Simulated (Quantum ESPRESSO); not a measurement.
# Band gap under strain: honeycomb InAs monolayer

Runs of a honeycomb InAs monolayer, by LDA in Quantum ESPRESSO; each point is a run of its own. Spin–orbit coupling is left out.

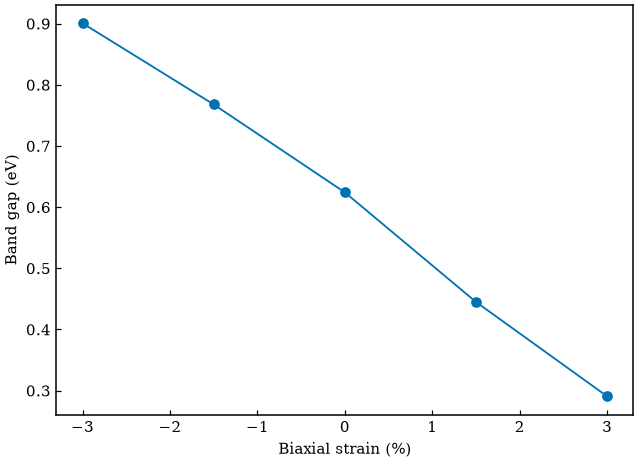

The gap is 0.62 eV in the starting cell, from which the strain counts, 0.90 eV at −3 % and 0.29 eV at +3 %. Among these cells the one at −3 % has the lowest energy, so the starting cell isn't quite the equilibrium of this functional. The gaps are taken between the mesh's k-points, so a finer mesh can make them a little smaller.

```
Biaxial strain (%)  Band gap (eV)
                −3          0.901
              −1.5          0.768
                 0          0.624
               1.5          0.445
                 3          0.291
```

Values given without a source come from calculations.

Cost of the run (Quantum ESPRESSO, whole script of 5 runs, LDA, InAs, k-mesh 12×12×1, cutoff 40 Ry): 3.2 min of wall time on 2 MPI ranks of Arm Neoverse V2, shared host.

[This study's Quantum ESPRESSO runs used version 7.5.]
